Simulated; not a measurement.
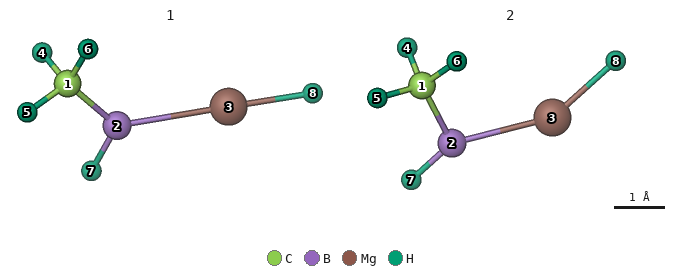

Two geometries of CH5BMg, drawn at one scale. One is the start of a relaxation, the other its converged end. The picture is a ball-and-stick view, seen from a free direction.

The calculation used RKS PBE-D4/def2-mTZVP. Settings: no spin polarisation; force threshold 0.02 eV/Å; at most 50 steps.

Which one is relaxed?

Answer. Structure 1 is the relaxed one. The run was meant to prepare an end point of a later path (hydrogen shift) calculation, from a guessed geometry; whether the relaxed structure still is that end point isn't judged here. The largest move after the best rigid fit is that of H8, 1.11 Å. By element the largest moves are H 1.11 Å, B 0.40 Å, Mg 0.39 Å, C 0.32 Å. Near-neighbour distances that change, for instance: B2–Mg3 2.108 → 2.311 Å, B2–H7 1.181 → 1.214 Å, C1–H4 1.100 → 1.115 Å, C1–B2 1.578 → 1.564 Å. Among the angles between lasting bonds that change: B2–Mg3–H8 149.1° → 179.4°, Mg3–B2–H7 142.9° → 118.5°, C1–B2–Mg3 103.8° → 127.4°. Over 11 accepted moves (12 points after the start) the energy falls by 34.7 kJ/mol. Largest force component: 1.5 eV/Å at the start, 0.0071 eV/Å at the end. The line search rejected the trial step at point 9 of the run, counted from 0. The run took 38 s on 1 thread of Intel(R) Xeon(R) Platinum 8175M CPU @ 2.50GHz (Skylake/Cascade Lake), on a shared host, peak memory 0.15 GiB.
